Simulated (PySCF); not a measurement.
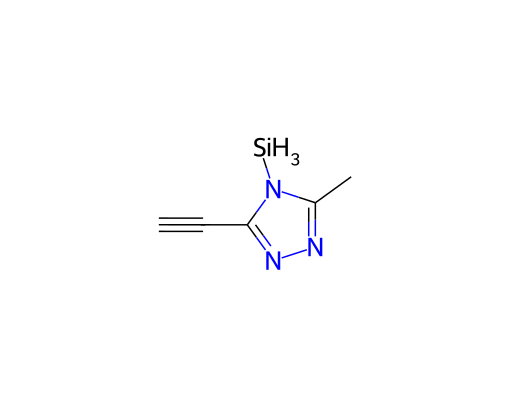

The computed structure is the end point of a GFN2-xTB optimisation. No frequency run is at hand to confirm it as a minimum. Method: CAM-B3LYP/def2-SVPD, gas phase (PySCF 2.14.0). Excitations: vertical, linear response.

Predict the main results.

The species is C5H7N3Si (`C#Cc1nnc(C)n1[SiH3]`).
- dipole moment: 5.75 D
- HOMO energy (Kohn–Sham orbital): −8.31 eV
- LUMO energy (Kohn–Sham orbital): 0.12 eV
- HOMO–LUMO gap: 8.43 eV
- mean static polarisability: 101.7 bohr³
- lowest vertical singlet excitation: 5.23 eV
- its oscillator strength: 0.001
- brightest of the 8 lowest singlets: 5.50 eV
- its oscillator strength: 0.29

The geometry is semi-empirical. Around Si such bond lengths and angles can be off by a tenth of an ångström or more and by several degrees, and values that hang on the shape move with them.

Time and hardware: the TDDFT CAM-B3LYP/def2-SVPD run behind this (16 atoms in its input) took 2.5 min of wall time on one thread (processor not recorded).
